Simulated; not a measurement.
## Electronic structure of CH4AlB in real space

```xyz
7

C     0.1483   -0.8922   -0.0874
Al    1.0515   -1.3075    1.4282
B    -0.8383   -1.7944    0.5181
H    -1.9189   -2.2305    0.2609
H    -0.4510   -2.2690    1.6624
H     0.1110   -0.3517   -1.0226
H     1.9837   -1.5432    2.6707
```

Geometry: B3LYP/6-31G*.

Level of theory: isolated molecule in a Gaussian basis; Kohn-Sham density functional theory, functional PBE0.

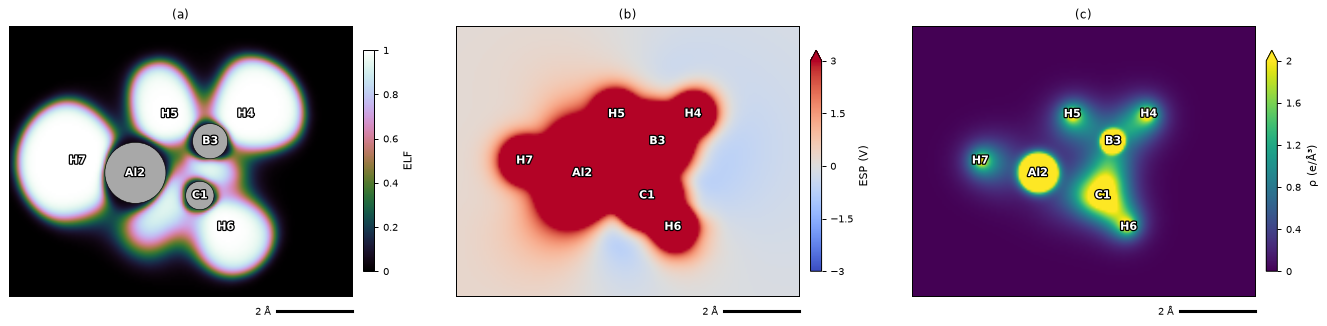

Figure 1. (a) ELF; (b) electrostatic potential; (c) electron density on the molecular plane. Grey discs cover the atomic cores in the ELF map.

Q: What does the map show?

A: The plane passes through C, Al, B and H nuclei. C–B (1.47 Å): ρ is about 1.6 e/Å³ halfway; the ELF peaks at about 0.90 between the atoms: a covalent bond. C–Al (1.81 Å): ρ is about 0.78 e/Å³ halfway; the ELF peaks at about 0.85 in the valence shell of C, 0.7 Å from its nucleus, and is about 0.65 at the midpoint. Al–B (2.15 Å): ρ is about 0.43 e/Å³ halfway; the ELF is about 0.35 at the midpoint. C–H (1.08 Å): the density is about 2 e/Å³ at the midpoint; the ELF climbs to about 1 towards the hydrogen, as it does in any bond to H (an ordinary covalent bond to hydrogen). B–H (1.19 Å): ρ at the midpoint is about 1.2 e/Å³; the ELF climbs to about 1 towards the hydrogen (an ordinary covalent bond to hydrogen). In this plane, outside the dense part of the molecule, the potential is most negative (−0.7 V) near C1.

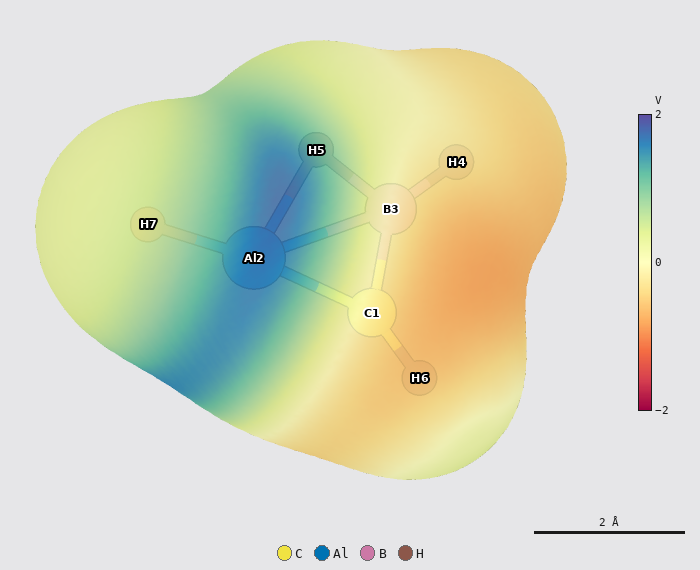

Figure 2. The electrostatic potential painted on the density surface at 0.001 e/bohr³, seen at a tilt; red is negative and blue positive.

Q: Where is the surface potential most negative and most positive?

A: The most negative region (about −0.8 V) lies over the π face of C1, the most positive (about +1.7 V) over Al2.

Q: How polar is the molecule by this calculation?

A: Its dipole moment is 2.19 D.

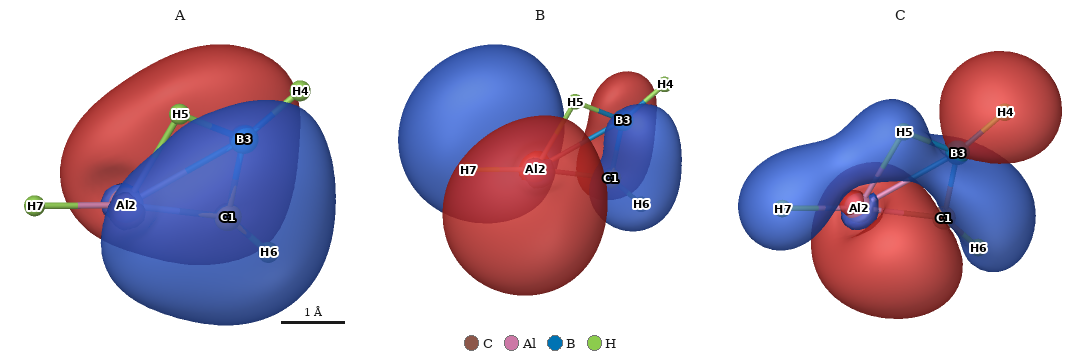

Figure 3. Three frontier orbitals at ±0.06 Å⁻³ᐟ² (red and blue are the two phases), in no order.

Q: Which picture is the HOMO−1, the HOMO and the LUMO?

A: C is the HOMO−1 (−7.60 eV). It lies mainly on C1 (about 45 %), Al2 (about 25 %), B3 (about 15 %) and H4 (about 10 %); it is symmetric in the molecular plane (an in-plane orbital: σ, lone-pair or in-plane π type). A is the HOMO (−7.03 eV). By Hirshfeld shares it lies mainly on C1 (about 45 %), B3 (about 25 %) and Al2 (about 20 %); it changes sign across the molecular plane (π type); π-bonding across C1–Al2, C1–B3 and Al2–B3. B is the LUMO (−1.00 eV). It lies mainly on Al2 (about 70 %), H7 (about 10 %), C1 (about 10 %) and B3 (about 5 %); it changes sign across the molecular plane (π type).

Q: What is the HOMO–LUMO gap?

A: 6.03 eV between the orbital energies.

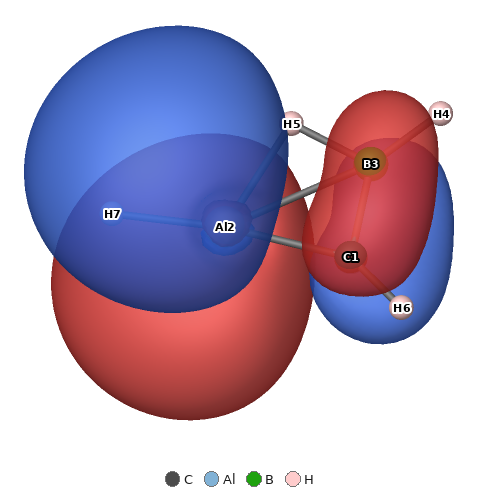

Figure 4. One frontier orbital at ±0.06 Å⁻³ᐟ² (blue and red are the two phases), seen at a tilt.

Q: Which orbital is it: HOMO or LUMO?

A: The LUMO, at −1.00 eV. By Hirshfeld shares it lies mainly on Al2 (about 70 %), H7 (about 10 %), C1 (about 10 %) and B3 (about 5 %); it changes sign across the molecular plane (π type).

The run behind this (7 atoms in its input) took 9.3 s on one thread of Intel Xeon at 2.5 GHz (Skylake/Cascade Lake). The command was `dft run input.yaml --threads 1 --pin off --max-ram 2610MiB --events-out events.jsonl --progress --plain --runs-dir runs`. The host was shared with other jobs. The program was a development build.
